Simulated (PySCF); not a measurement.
# C₆H₇FO₂: what the fields show

Input

```
{"job": {"kind": "uv", "xc": "B3LYP", "basis": "def2-SVPD", "nstates": 8, "ntriplets": 3}, "charge": 0, "multiplicity": 1}
C      2.117173    -0.376451    -1.751479
C      0.985827    -0.901987    -1.295402
C      0.171979    -0.292031    -0.239706
C     -1.013484    -0.891051     0.076251
C     -1.910995    -0.673839     1.172158
O     -1.786376    -0.157363     2.238693
F     -3.117702    -1.290275     0.902449
O      0.712421     0.821442     0.244530
C     -0.027502     1.720713     1.045170
H      2.497434     0.553523    -1.365278
H      2.693696    -0.862170    -2.519105
H      0.611205    -1.835849    -1.686904
H     -1.323111    -1.704519    -0.563835
H      0.585536     2.618130     1.115724
H     -0.219618     1.320610     2.041842
H     -0.984080     1.960062     0.573482
```

Launched as:

```sh
OMP_NUM_THREADS=1 python probes_run.py task.json out
```

Geometry: GFN2-xTB.

All numbers below come from B3LYP/def2-SVPD, SCF density, gas phase in PySCF.

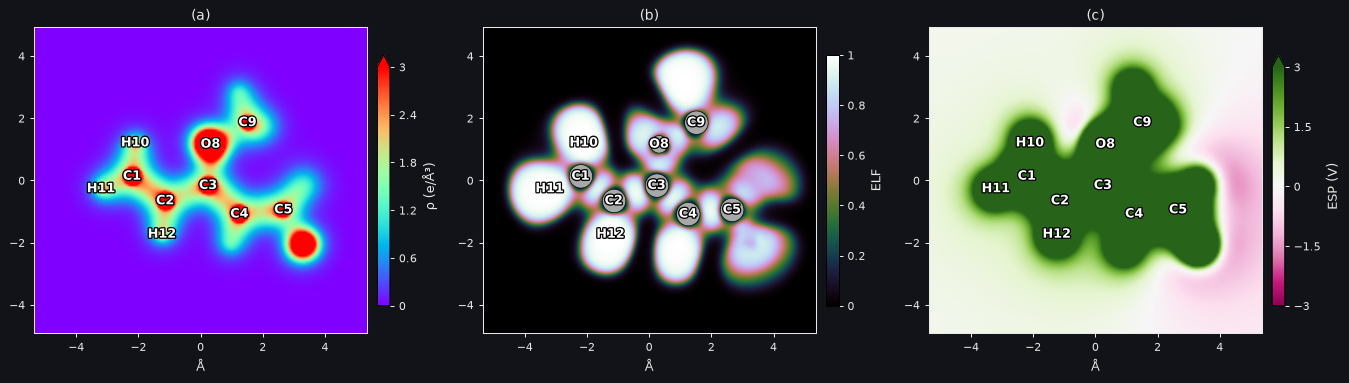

Figure 1. (a) total electron density; (b) electron localisation function; (c) molecular electrostatic potential on the plane of atoms H10, C1 and H11. Grey discs cover the atomic cores in the ELF map.

Read the bonding off the picture.

- The section cuts through C, O and H sites.
- C–C (1.33 Å): ρ at the midpoint is about 2.3 e/Å³; the ELF peaks at about 0.95 between the atoms (a multiple bond).
- C–H (1.08 Å): ρ is about 2 e/Å³ halfway; the ELF climbs to about 1 towards the hydrogen, as it does in any bond to H: a covalent bond by its length.
- C–O (1.33 Å): ρ at the midpoint is about 2.5 e/Å³; the ELF peaks at about 0.90 between the atoms, as expected for a shared but strongly polarised pair.
- C–C (1.43 Å): ρ is about 2 e/Å³ halfway; the ELF peaks at about 0.95 between the atoms; a covalent bond.
- The ELF also peaks beside F7 and O8, away from the bonds: lone-pair regions.
- In this plane, outside the dense part of the molecule, the potential is most negative (−1.5 V) near O6, which lies off the plane.

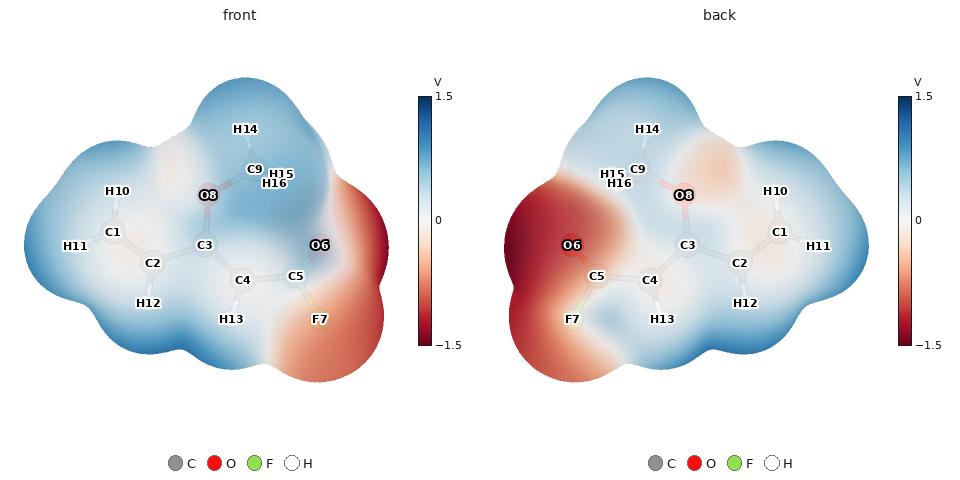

Figure 2. The electrostatic potential painted on the density surface at 0.001 e/bohr³, seen from the front and from behind; the colour scale runs from red (negative) to blue (positive).

Which sites attract a positive test charge, and which a negative one?

A positive charge is drawn to the negative regions and a negative charge to the positive ones. The most negative region (about −1.4 V, or −32 kcal/mol for a unit charge) lies over O6, the most positive (about +1.0 V, or +23 kcal/mol for a unit charge) over H12 and H13. O6 is a likely acceptor of a hydrogen bond.

How polar is the molecule by this calculation?

Its dipole moment is 4.00 D.

Timing: the TDDFT B3LYP/def2-SVPD run behind this (16 atoms in its input) took 52 s on one thread of Arm Neoverse V2, with a peak memory of 1 GiB. The host was shared, so the time is rough.
